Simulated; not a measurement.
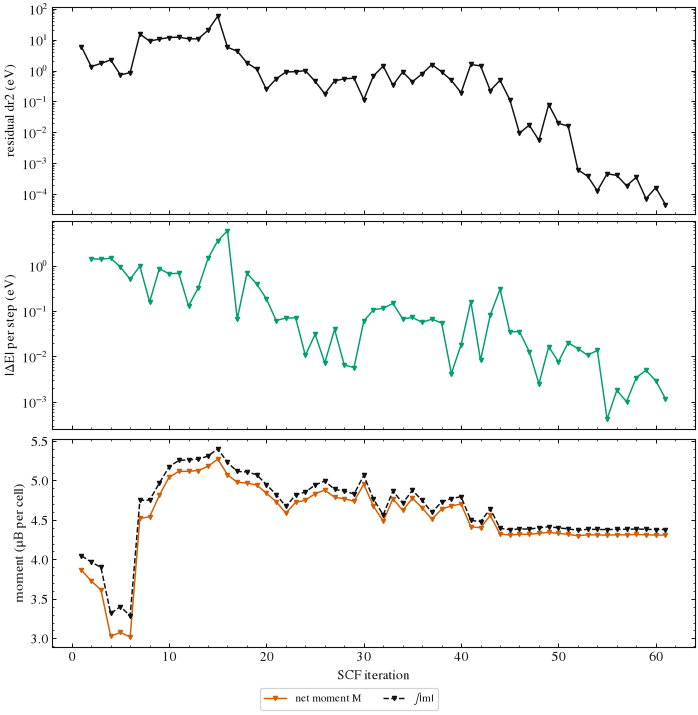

The plot shows the SCF iterations of a calculation: density residual dr2, step-to-step change of the Harris–Foulkes energy, magnetic moments. dr2 is the charge part; the magnetisation has a residual of its own.

System: PrNi2Sn (defect cell, 4 atoms in the cell).
Method: DFT, PBE+U, PAW, plane waves, scalar-relativistic; cutoff 420 eV, 6×6×5 k-mesh, tetrahedron occupations, collinear spins, U = 5.8 eV on Ni d and 5.6 eV on Pr f.
Setting under test: tetrahedron occupations.

### How did this run end?

It did not finish: the time limit cut it off after 61 iterations. The residual spikes early on, up to about 60 at step 15. It then comes down slowly and unevenly, and has reached only 5 × 10⁻⁵ when the run stops. The program keeps the magnetisation out of the quasi-Newton mixer until iteration 17 and then restarts the mixer with it. From the first spectrum the program read the system as a metal and chose the Kerker preconditioner.

### What is the residual at the start and at the end?

It starts near 6 and ends near 5 × 10⁻⁵ eV.

### What happens to the magnetisation?

The net moment goes from 3.9 to 4.3 μB per cell, with excursions between 3.0 and 5.3 on the way, though in an unconverged run this needn't be final.

Time and hardware: the run behind this (4 atoms in its input) was stopped at its time limit after 12 min of wall time on 2 threads of AMD EPYC 7571, with a peak memory of 0.95 GiB. The command was `dft run input.yaml --threads 2 --pin off --max-ram 5120MiB --backend cpu --events-out ev --progress --plain --runs-dir out`. The host was shared, and the program was a development build.
